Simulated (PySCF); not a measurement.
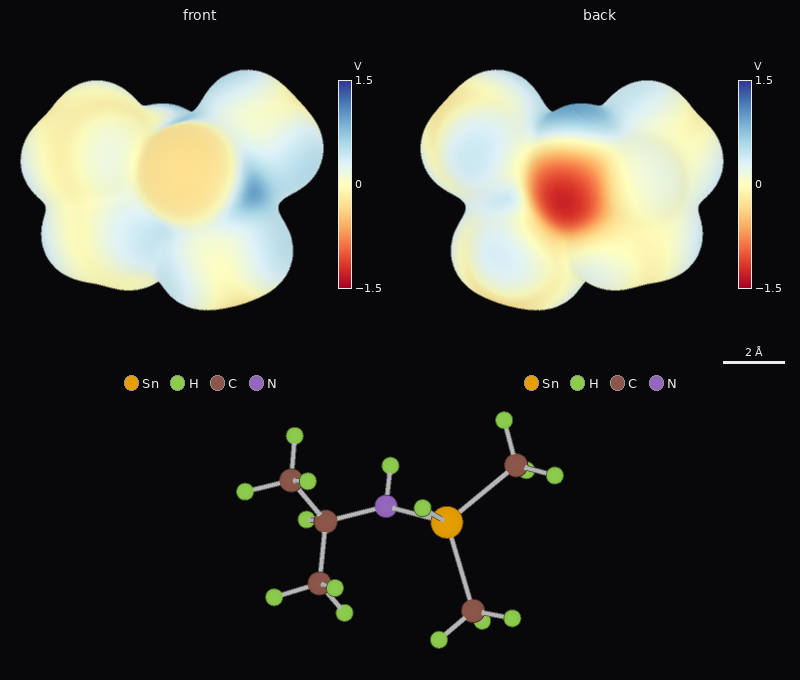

C5H15NSn (SnHMe2(NHiPr)). The molecular electrostatic potential painted on the density surface at 0.001 e/bohr³, seen from the front and from behind; red is negative and blue positive. The bare structure is drawn below in the same view.

Geometry: PBE0-D3(BJ)/def2-SVP; core potentials replace the inner electrons of Sn.

These are results of PySCF 2.14.0, CAM-B3LYP/def2-SVPD, SCF density, gas phase, scalar-relativistic core potentials on the heavy atoms, not measurements.

```csv
atom,x (Å),y (Å),z (Å)
Sn,0.5435,1.2113,0.0288
H,0.7278,1.3247,1.7468
C,2.4104,0.6528,-0.8781
H,2.2406,0.4383,-1.9426
H,2.8251,-0.2435,-0.3968
H,3.1362,1.4738,-0.7882
C,-0.1854,3.0640,-0.7788
H,-1.0769,3.4028,-0.2321
H,-0.4474,2.9252,-1.8373
H,0.5876,3.8421,-0.7058
N,-0.8888,-0.1475,-0.5406
C,-1.0595,-1.4536,0.0698
C,-1.7787,-1.4113,1.4181
C,0.2815,-2.1622,0.1897
H,-1.7885,0.3087,-0.6740
H,-1.6831,-2.0611,-0.6175
H,-1.1909,-0.8350,2.1520
H,-1.9440,-2.4210,1.8285
H,-2.7621,-0.9248,1.3214
H,0.9356,-1.6486,0.9171
H,0.1554,-3.1959,0.5438
H,0.7976,-2.1842,-0.7813
```

### Which sites attract a positive test charge, and which a negative one?

A positive charge is drawn to the negative regions and a negative charge to the positive ones. The most negative region (about −1.2 V, or −28 kcal/mol for a unit charge) lies over N11, the most positive (about +0.9 V, or +21 kcal/mol for a unit charge) over Sn1 and H15. N11 is a likely acceptor of a hydrogen bond.

The TDDFT CAM-B3LYP/def2-SVPD run behind this (22 atoms in its input) took 1.8 min of wall time on one thread of Intel Xeon Platinum 8375C, with a peak memory of 1.7 GiB. The host was shared, so the time is rough.
